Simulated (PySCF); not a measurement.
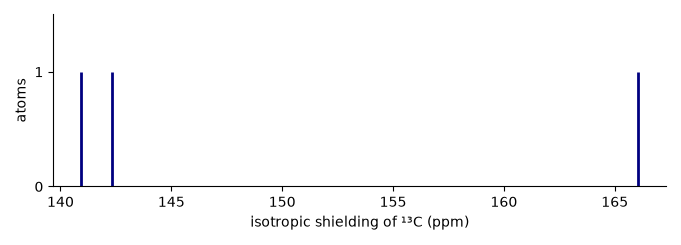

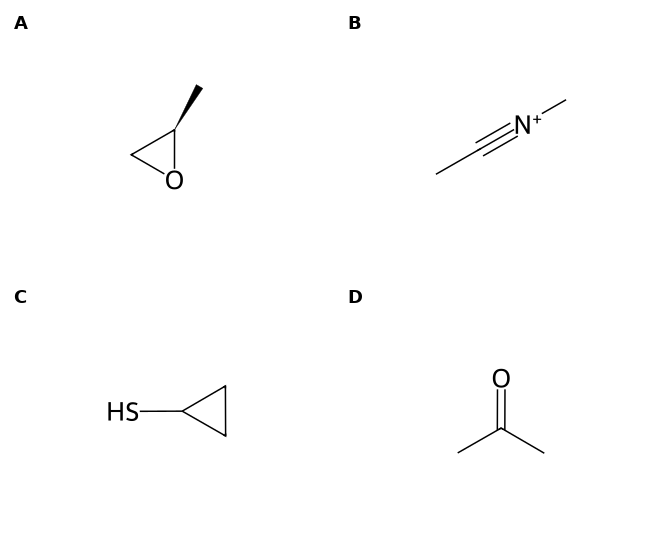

The sticks are computed shieldings of one of the molecules, for one fixed geometry (GFN2-xTB) with near-equal lines merged to their mean. Low shielding means a high chemical shift. Method: GIAO PBE0/pcSseg-1 NMR shielding, non-relativistic, gas phase (PySCF 2.14.0).

Match the spectrum to a structure.

Answer. A, `C[C@@H]1CO1`. Its 3 C atoms give lines at 140.9, 142.3, 166.1 ppm.

Time and hardware: 4 timed runs behind this (PBE0/pcSseg-1 NMR shielding; inputs of 10 atoms) took 4.8 to 5.8 s of wall time each, on one thread (processor not recorded).
